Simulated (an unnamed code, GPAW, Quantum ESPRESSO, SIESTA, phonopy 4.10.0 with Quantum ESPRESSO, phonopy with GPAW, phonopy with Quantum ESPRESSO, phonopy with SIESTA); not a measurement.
# Ba3V (Fm-3m): modes at Γ in several programs

Wanted: relaxed cell and Γ modes of Ba3V (Fm-3m), from more than one program.

Main program and level: Quantum ESPRESSO 7.5; DFT LDA, plane waves, GBRV ultrasoft pseudopotentials (first level).

The structure was built from a prototype and need not be the compound's stable phase.

### 1. Set-up

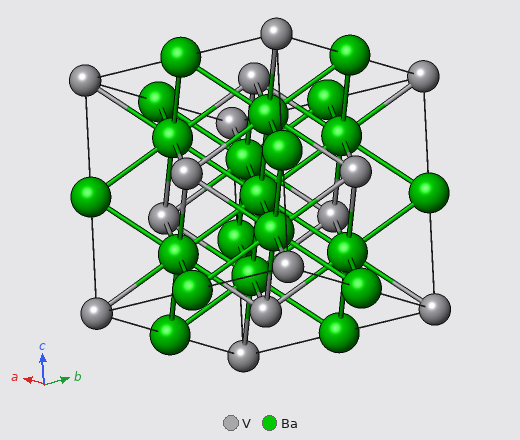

The starting structure, seen from a free direction (vanadium grey, barium green). This picture shows the conventional cell, with its axes. Some periodic images of atoms are drawn too.

### 2. A probe with smearing

A cheap run with smearing and empty bands tells whether the crystal has a gap, which sets the smearing width and the k meshes later on.

This step: DFT PBEsol, scalar-relativistic, plane waves, PAW; PAW set soft_1 (unnamed code).

input.yaml

```yaml
crystal:
  lattice:
    - [-4.59936979, 0.0, 4.59936979]
    - [0.0, 4.59936979, 4.59936979]
    - [-4.59936979, 4.59936979, 0.0]
  atoms:
    - { symbol: V, position: [0.0, 0.0, 0.0] }
    - { symbol: Ba, position: [0.5, 0.5, 0.5] }
    - { symbol: Ba, position: [0.75, 0.75, 0.75] }
    - { symbol: Ba, position: [0.25, 0.25, 0.25] }
kpoints:
  mp_grid: { grid: [4, 4, 4] }
hamiltonian:
  xc: pbesol
  pseudopotentials: { kind: paw, paw: { folder: soft_1 }, xc_functional: pbe }
scf:
  occupations: { method: gaussian, width: 0.1 }
output:
  forces: true
  stress: true
  eigenvalues: true
```

Command:

```
$ dft run input.yaml --threads 4 --pin off --max-ram 9216MiB --backend cpu --events-out ev --progress --plain --runs-dir out
```

Numbers of over 12 decimals in the logs are rounded to 6 here.

What it wrote:

```text
Engine: dft, aarch64-unknown-linux-gnu
Pseudopotentials: kind: paw
Pseudopotential: V, paw, valence charge 13, recommended cutoff 420 eV (normal), soft_1/V.paw
Pseudopotential: Ba, paw, valence charge 10, recommended cutoff 420 eV (normal), soft_1/Ba.paw
Functional definition: PBEsol
  exchange = pbesol_x
  correlation = pbesol_c
Crystal: 4 atoms, lattice volume = 194.592 Å³
Basis set: ecut = 420 eV, 3839 PW (Γ), exchange–correlation on 90×90×90 points (8 copies of the dense FFT grid, shifted against one another)
Bands: 26, of which v1, the nominal top of the filled ones, is band 22 counted from 1 (21 counted from 0)
Symmetry: 48 space group operations
Space group: Fm-3m (ITA 225), of the structure as read, at distance tolerance 5.8e-5 Å
k-points: 8 of 64
Non-local potential: V, projectors of the file, l = 0: 3, l = 1: 2, l = 2: 3, l = 3: 1
Non-local potential: Ba, projectors of the file, l = 0: 3, l = 1: 2, l = 2: 2, l = 3: 2
[...]
E_smearing   = -0.121057  (= −TS)
  E_closure    = 0.000000  (closes the sum)
  Σ components = -20469.204013   (vs F -20469.204013, Δ=0.00e0)
--- Forces (eV/Å), atoms counted from 1 ---
  atom   1  V      0.00000000     0.00000000     0.00000000
  atom   2  Ba    -0.00000000    -0.00000000     0.00000000
  atom   3  Ba     0.00000000    -0.00000000    -0.00000000
  atom   4  Ba     0.00000000     0.00000000    -0.00000000
  max |Σ_I F_I| component: 2.78e-17 eV/Å
--- Stress (GPa, compression-positive) ---
       -2.890249      -0.000000       0.000000
        0.000000      -2.890249       0.000000
        0.000000      -0.000000      -2.890249
  P = ⅓ Tr σ = -2.8902 GPa (-28.902 kbar)
--- Band table (eV; the first three rows and the last of 8) ---
  k-point 0: bands = [... 18 lower, 5.8826, 6.6683, 6.6683, 6.6683, 6.8395, 6.8395, 6.8395, 7.6650]
  k-point 1: bands = [... 18 lower, 6.1055, 6.2176, 6.5172, 6.6274, 6.6274, 6.8091, 6.8091, 7.7405]
  k-point 2: bands = [... 18 lower, 6.5060, 6.5568, 6.5568, 6.5678, 6.5678, 6.6457, 6.6457, 7.2698]
  k-point 7: bands = [... 18 lower, 5.8139, 6.0233, 6.6763, 6.6786, 6.8050, 6.8050, 7.0197, 7.5915]
[key lines of the parts left out:]
SCF converged after 17 iterations
Free energy (F): -20469.204013 eV
Fermi energy:    6.606041 eV
```

Wall time 1.7 s (4 threads of Arm Neoverse V1, shared host); peak memory 0.51 GiB.

Numbers from this step:

```yaml
pressure: -2.890 GPa
volume_per_atom: 48.65 Å³
gap_on_the_k_mesh: 0 eV
```

No gap opens on this mesh, so smearing is kept; the start stands at -2.9 GPa.

### 3. Relaxing the cell, Quantum ESPRESSO LDA

A level has its own equilibrium cell, which is sought here; levels that aren't relaxed below take the first one's cell. Plane waves with GBRV ultrasoft potentials: the basis doesn't move with the atoms and converges with the cutoff.

This step: DFT LDA, plane waves, GBRV ultrasoft pseudopotentials (Quantum ESPRESSO 7.5).

relax.py

```python
import os
import numpy as np
from ase.io import read, write
from ase.calculators.espresso import Espresso, EspressoProfile
from ase.constraints import FixSymmetry
from ase.optimize import BFGS
from ase.filters import FrechetCellFilter

def calculator(label):
    return Espresso(profile=EspressoProfile(command='mpirun -n 4 pw.x -nk 4', pseudo_dir=os.path.abspath('pseudo')), directory=label,
                    pseudopotentials={'V': 'V.upf', 'Ba': 'Ba.upf'}, kpts=(8, 8, 8),
                    input_data=dict(ecutwfc=54.0, ecutrho=324.0, occupations='smearing', smearing='fd', degauss=0.00735, conv_thr=1e-10,
                                    mixing_beta=0.7, electron_maxstep=200, tprnfor=True, tstress=True, disk_io='none'))

atoms = read('POSCAR')
atoms.set_constraint(FixSymmetry(atoms, symprec=1e-3))
atoms.calc = calculator('relax')
opt = BFGS(FrechetCellFilter(atoms), trajectory='relax.traj')
if not opt.run(fmax=0.002, steps=80):
    raise RuntimeError('relaxation not converged')
print('cell', atoms.cell.cellpar().round(4), 'volume per atom', round(atoms.get_volume() / len(atoms), 4))
```

POSCAR

```
V  Ba
 1.0000000000000000
    -4.5993697899999999    0.0000000000000000    4.5993697899999999
     0.0000000000000000    4.5993697899999999    4.5993697899999999
    -4.5993697899999999    4.5993697899999999    0.0000000000000000
 V   Ba 
   1   3
Direct
 -0.0000000000000000  0.0000000000000000 -0.0000000000000000
  0.5000000000000000  0.5000000000000000  0.5000000000000000
  0.7500000000000000  0.7500000000000000  0.7500000000000000
  0.2500000000000000  0.2500000000000000  0.2500000000000000
```

Command:

```
$ python relax.py
```

What it wrote:

```text
[clock times left out]
Step          Energy          fmax
BFGS:    0    -4840.980427        1.070880
BFGS:    1    -4841.028688        1.044842
BFGS:    2    -4841.538737        0.654430
BFGS:    3    -4841.782499        0.147336
BFGS:    4    -4841.791721        0.030973
BFGS:    5    -4841.792407        0.001262
cell [ 5.7931  5.7931  5.7931 60.     60.     60.    ] volume per atom 34.368
```

Relaxation path:

```
step  energy less that of the first step (eV)  volume (Å³)
   1                                   0.0000       194.59
   2                                  -0.0483       192.37
   3                                  -0.5583       165.58
   4                                  -0.8021       142.51
   5                                  -0.8113       136.44
   6                                  -0.8120       137.47
```

| conventional cell, symmetrised | before | after | change |
| --- | --- | --- | --- |
| a (Å) | 9.199 | 8.193 | -10.9 % |
| b (Å) | 9.199 | 8.193 | -10.9 % |
| c (Å) | 9.199 | 8.193 | -10.9 % |
| volume (Å³/atom) | 48.65 | 34.37 | -29.4 % |

Final coordinates:

```
CELL_PARAMETERS angstrom
-4.09633 0.00000 4.09633
0.00000 4.09633 4.09633
-4.09633 4.09633 0.00000
ATOMIC_POSITIONS crystal
V 0.00000 0.00000 0.00000
Ba 0.50000 0.50000 0.50000
Ba 0.75000 0.75000 0.75000
Ba 0.25000 0.25000 0.25000
```

Worked out from the results:

- volume per atom: 34.37 Å³

The cutoff is raised for this step, since the stress converges more slowly than the forces and a low one would shrink the cell.

### 4. Displaced cells, Quantum ESPRESSO LDA (own cell)

At the zone centre all cells move alike, so single atoms of the unit cell are moved, by 0.01 Å along the few directions that symmetry leaves unlike.

forces.py

```python
import os
import numpy as np
from ase.io import read, write
from ase.calculators.espresso import Espresso, EspressoProfile
from glob import glob

def calculator(label):
    return Espresso(profile=EspressoProfile(command='mpirun -n 4 pw.x -nk 4', pseudo_dir=os.path.abspath('pseudo')), directory=label,
                    pseudopotentials={'V': 'V.upf', 'Ba': 'Ba.upf'}, kpts=(8, 8, 8),
                    input_data=dict(ecutwfc=40.0, ecutrho=240.0, occupations='smearing', smearing='fd', degauss=0.00735, conv_thr=1e-10,
                                    mixing_beta=0.7, electron_maxstep=200, tprnfor=True, tstress=False, disk_io='none'))

forces = []
for name in sorted(glob('POSCAR-*')):
    atoms = read(name, format='vasp')
    atoms.calc = calculator(name.replace('POSCAR', 'disp'))
    forces.append(atoms.get_forces())
    print(name, 'energy', round(atoms.get_potential_energy(), 6), 'eV  largest force', round(float(abs(forces[-1]).max()), 5), 'eV/A', flush=True)
np.save('forces.npy', np.array(forces))
```

POSCAR

```
V  Ba
 1.0000000000000000
    -4.0963267999999973    0.0000000000000000    4.0963267999999973
     0.0000000000000000    4.0963267999999982    4.0963267999999973
    -4.0963267999999973    4.0963267999999982    0.0000000000000000
 V   Ba 
   1   3
Direct
 -0.0000000000000000  0.0000000000000000 -0.0000000000000000
  0.5000000000000000  0.5000000000000000  0.5000000000000000
  0.7500000000000000  0.7500000000000000  0.7500000000000000
  0.2500000000000000  0.2500000000000000  0.2500000000000000
```

displace.py

```python
import phonopy
from phonopy.interface.calculator import read_crystal_structure, write_supercells_with_displacements

cell, info = read_crystal_structure('POSCAR', interface_mode='vasp')
ph = phonopy.Phonopy(cell, supercell_matrix=[1, 1, 1], primitive_matrix='P')
ph.generate_displacements(distance=0.01)
write_supercells_with_displacements('vasp', ph.supercell, ph.supercells_with_displacements)
ph.save('phonopy_disp.yaml')
print(len(ph.supercells_with_displacements), 'displaced supercells of', len(ph.supercell), 'atoms')
```

Command:

```
$ python displace.py
$ python forces.py
```

What it wrote:

```text
POSCAR-001 energy -4841.780875 eV  largest force 0.00438 eV/A
POSCAR-002 energy -4841.780755 eV  largest force 0.01438 eV/A
POSCAR-003 energy -4841.780756 eV  largest force 0.01239 eV/A
```

The largest force components lie between 0.0044 and 0.014 eV/Å; forces this small want a tight SCF. The forces are taken at 40 Ry, well under the cutoff of the relaxation, so they carry a larger basis error.

### 5. Force constants by phonopy, Quantum ESPRESSO LDA (own cell)

Forces over shifts give the constants, symmetry fills in the rest, and the drift of the forces is removed so that the acoustic modes vanish at Γ.

phonons.py

```python
import numpy as np
import phonopy

ph = phonopy.load('phonopy_disp.yaml', produce_fc=False, is_nac=False)
f = np.load('forces.npy')
ph.forces = f - f.mean(axis=1, keepdims=True)
ph.produce_force_constants()
ph.symmetrize_force_constants()
ph.run_qpoints([[0, 0, 0]])
print('THz', np.round(ph.qpoints.frequencies[0], 3))
ph.set_irreps([0, 0, 0], degeneracy_tolerance=0.05)
ph.show_irreps()
```

Command:

```
$ python phonons.py
```

What it wrote:

```text
THz [-0.    -0.     0.     1.683  1.683  1.683  1.913  1.913  1.913  2.517
  2.517  2.517]

-------------------------------
  Irreducible representations
-------------------------------
q-point: [0. 0. 0.]
Point group: m-3m
Point group at q-point: m-3m

Original rotation matrices:

     1         2         3         4         5         6
 --------  --------  --------  --------  --------  --------
  1  0  0  -1  0  0   1  1  1  -1 -1 -1   0  1  0   0 -1  0
  0  1  0   0 -1  0   0  0 -1   0  0  1   1  0  0  -1  0  0
  0  0  1   0  0 -1  -1  0  0   1  0  0  -1 -1 -1   1  1  1

     7         8         9        10        11        12
 --------  --------  --------  --------  --------  --------
  0  0 -1   0  0  1   0  0  1   0  0 -1  -1  0  0   1  0  0
  1  1  1  -1 -1 -1  -1 -1 -1   1  1  1   0 -1  0   0  1  0
  0 -1  0   0  1  0   1  0  0  -1  0  0   1  1  1  -1 -1 -1

    13        14        15        16        17        18
 --------  --------  --------  --------  --------  --------
 -1 -1 -1   1  1  1   0 -1  0   0  1  0   0  0  1   0  0 -1
  0  0  1   0  0 -1  -1  0  0   1  0  0   0  1  0   0 -1  0
  0  1  0   0 -1  0   0  0 -1   0  0  1  -1 -1 -1   1  1  1

    19        20        21        22        23        24
 --------  --------  --------  --------  --------  --------
 -1  0  0   1  0  0  -1 -1 -1   1  1  1   0 -1  0   0  1  0
  0  0 -1   0  0  1   1  0  0  -1  0  0   1  1  1  -1 -1 -1
  0 -1  0   0  1  0   0  0  1   0  0 -1  -1  0  0   1  0  0

    25        26        27        28        29        30
 --------  --------  --------  --------  --------  --------
  1  0  0  -1  0  0   1  1  1  -1 -1 -1   0  1  0   0 -1  0
 -1 -1 -1   1  1  1   0 -1  0   0  1  0   0  0  1   0  0 -1
  0  1  0   0 -1  0   0  0 -1   0  0  1   1  0  0  -1  0  0

    31        32        33        34        35        36
 --------  --------  --------  --------  --------  --------
  0  0 -1   0  0  1  -1 -1 -1   1  1  1   0 -1  0   0  1  0
[...]
37        38        39        40        41        42
 --------  --------  --------  --------  --------  --------
[...]
43        44        45        46        47        48
 --------  --------  --------  --------  --------  --------
[...]
Transformation matrix:

-0.500  0.000 -0.500
 0.000  0.500  0.500
 0.500  0.500  0.000

Rotation matrices after transformation matrix:

     E         i        C4        S4       C4^2       sgh
 --------  --------  --------  --------  --------  --------
[...]
C4        S4       C4^2       sgh       C2        sgd
 --------  --------  --------  --------  --------  --------
[...]
C4^2       sgh       C2        sgd       C3        S6
 --------  --------  --------  --------  --------  --------
[...]
C2        sgd       C3        S6        C4        S4
 --------  --------  --------  --------  --------  --------
[...]
C3        S6        C2        sgd       C3        S6
 --------  --------  --------  --------  --------  --------
[...]
C4        S4        C3        S6        C4        S4
 --------  --------  --------  --------  --------  --------
[...]
0  1  0   0 -1  0   0  0  1   0  0 -1   0  0  1   0  0 -1
  1  0  0  -1  0  0   1  0  0  -1  0  0   0 -1  0   0  1  0

    C3        S6        C2        sgd       C3        S6
 --------  --------  --------  --------  --------  --------
  0 -1  0   0  1  0  -1  0  0   1  0  0   0 -1  0   0  1  0
  0  0  1   0  0 -1   0  0  1   0  0 -1   0  0 -1   0  0  1
 -1  0  0   1  0  0   0  1  0   0 -1  0   1  0  0  -1  0  0

    C2        sgd       C3        S6        C4        S4
 --------  --------  --------  --------  --------  --------
 -1  0  0   1  0  0   0  1  0   0 -1  0   1  0  0  -1  0  0
  0  0 -1   0  0  1   0  0 -1   0  0  1   0  0 -1   0  0  1
  0 -1  0   0  1  0  -1  0  0   1  0  0   0  1  0   0 -1  0

Character table:

  1 (  -0.000): T1u
    ( 3,   0.0) ( 3, 180.0) ( 1,   0.0) ( 1, 180.0) ( 1, 180.0) ( 1,   0.0)
    ( 1,   0.0) ( 1, 180.0) ( 1, 180.0) ( 1,   0.0) ( 1, 180.0) ( 1,   0.0)
    ( 1, 180.0) ( 1,   0.0) ( 1, 180.0) ( 1,   0.0) ( 0,   0.0) ( 0,   0.0)
    ( 1, 180.0) ( 1,   0.0) ( 0,   0.0) ( 0,   0.0) ( 1,   0.0) ( 1, 180.0)
    ( 0,   0.0) ( 0,   0.0) ( 1, 180.0) ( 1,   0.0) ( 0,   0.0) ( 0,   0.0)
    ( 1,   0.0) ( 1, 180.0) ( 0,   0.0) ( 0,   0.0) ( 1,   0.0) ( 1, 180.0)
    ( 0,   0.0) ( 0,   0.0) ( 1, 180.0) ( 1,   0.0) ( 0,   0.0) ( 0,   0.0)
    ( 1, 180.0) ( 1,   0.0) ( 0,   0.0) ( 0,   0.0) ( 1,   0.0) ( 1, 180.0)

  4 (   1.683): T1u
    ( 3,   0.0) ( 3, 180.0) ( 1,   0.0) ( 1, 180.0) ( 1, 180.0) ( 1,   0.0)
    ( 1,   0.0) ( 1, 180.0) ( 1, 180.0) ( 1,   0.0) ( 1, 180.0) ( 1,   0.0)
    ( 1, 180.0) ( 1,   0.0) ( 1, 180.0) ( 1,   0.0) ( 0,   0.0) ( 0,   0.0)
    ( 1, 180.0) ( 1,   0.0) ( 0,   0.0) ( 0,   0.0) ( 1,   0.0) ( 1, 180.0)
    ( 0,   0.0) ( 0,   0.0) ( 1, 180.0) ( 1,   0.0) ( 0,   0.0) ( 0,   0.0)
    ( 1,   0.0) ( 1, 180.0) ( 0,   0.0) ( 0,   0.0) ( 1,   0.0) ( 1, 180.0)
    ( 0,   0.0) ( 0,   0.0) ( 1, 180.0) ( 1,   0.0) ( 0,   0.0) ( 0,   0.0)
    ( 1, 180.0) ( 1,   0.0) ( 0,   0.0) ( 0,   0.0) ( 1,   0.0) ( 1, 180.0)

  7 (   1.913): T2g
[...]
10 (   2.517): T1u
    ( 3,   0.0) ( 3, 180.0) ( 1,   0.0) ( 1, 180.0) ( 1, 180.0) ( 1,   0.0)
    ( 1,   0.0) ( 1, 180.0) ( 1, 180.0) ( 1,   0.0) ( 1, 180.0) ( 1,   0.0)
    ( 1, 180.0) ( 1,   0.0) ( 1, 180.0) ( 1,   0.0) ( 0,   0.0) ( 0,   0.0)
    ( 1, 180.0) ( 1,   0.0) ( 0,   0.0) ( 0,   0.0) ( 1,   0.0) ( 1, 180.0)
    ( 0,   0.0) ( 0,   0.0) ( 1, 180.0) ( 1,   0.0) ( 0,   0.0) ( 0,   0.0)
    ( 1,   0.0) ( 1, 180.0) ( 0,   0.0) ( 0,   0.0) ( 1,   0.0) ( 1, 180.0)
    ( 0,   0.0) ( 0,   0.0) ( 1, 180.0) ( 1,   0.0) ( 0,   0.0) ( 0,   0.0)
    ( 1, 180.0) ( 1,   0.0) ( 0,   0.0) ( 0,   0.0) ( 1,   0.0) ( 1, 180.0)
```

Worked out from the results:

- highest optical zone-centre mode (no LO-TO term): 83.95 cm⁻¹
- lowest optical zone-centre mode: 56.14 cm⁻¹

No LO-TO term; unit eigenvectors of the mass-weighted matrix. The modes at Γ (shares of kinetic energy by element, %):

```csv
mode,frequency (cm⁻¹),symmetry,V %,Ba %
1,0.0,T1u,11,89
2,0.0,T1u,11,89
3,0.0,T1u,11,89
4,56.1,T1u,76,24
5,56.1,T1u,76,24
6,56.1,T1u,76,24
7,63.8,T2g,0,100
8,63.8,T2g,0,100
9,63.8,T2g,0,100
10,84.0,T1u,13,87
11,84.0,T1u,13,87
12,84.0,T1u,13,87
```

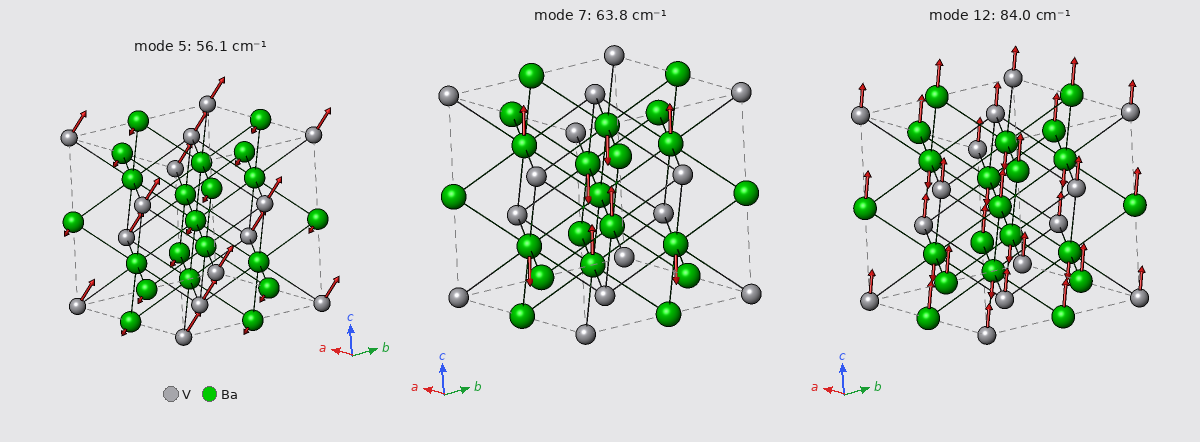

Displacement patterns of modes 5, 7 and 12 at Γ; arrows are exaggerated. Some periodic images of atoms are drawn too.

The lowest optical mode at Γ lies at 56 cm⁻¹.

### 6. Displaced cells, GPAW LDA

Plane waves don't move with the atoms and converge with the cutoff; the PAW setups add fixed atomic parts.

This step: DFT LDA, scalar-relativistic, plane waves, GPAW PAW setups (GPAW 26.7.0).

forces.py

```python
import os
import numpy as np
from ase.io import read, write
from gpaw import GPAW, PW, FermiDirac
from glob import glob
from ase.parallel import parprint, world

def calculator(label):
    return GPAW(mode=PW(500), xc='LDA', kpts={'size': (10, 10, 10), 'gamma': True}, occupations=FermiDirac(0.1),
                convergence={'forces': 1e-4, 'density': 1e-7}, maxiter=200, txt=label + '.txt')

forces = []
for name in sorted(glob('POSCAR-*')):
    atoms = read(name, format='vasp')
    atoms.calc = calculator(name.replace('POSCAR', 'disp'))
    forces.append(atoms.get_forces())
    parprint(name, 'energy', round(atoms.get_potential_energy(), 6), 'eV  largest force', round(float(abs(forces[-1]).max()), 5), 'eV/A', flush=True)
if world.rank == 0:
    np.save('forces.npy', np.array(forces))
```

POSCAR is that of step 4.

displace.py is that of step 4.

Command:

```
$ python displace.py
$ mpirun -n 4 gpaw python forces.py
```

What it wrote:

```text
POSCAR-001 energy -12.431228 eV  largest force 0.00495 eV/A
POSCAR-002 energy -12.431151 eV  largest force 0.01474 eV/A
POSCAR-003 energy -12.431176 eV  largest force 0.01302 eV/A
```

Numbers from this step:

```
net force left over, by displaced cell : 0, 0, 0 eV/Å
```

The largest force components lie between 0.0050 and 0.015 eV/Å; forces this small want a tight SCF.

(Continued in part 2 of 3.)

[Host names and launcher messages were left out of these logs when they were recorded.]

[Logs are printed without paths, hosts, clocks, repeated set-up lines and the standing remarks that a program may print on its own settings, such as how far it seeks lower states.]

[Hosts, paths, dates, database ids (printed as entryN), source tags and the programs' standing remarks are cut or masked in the printed files.]
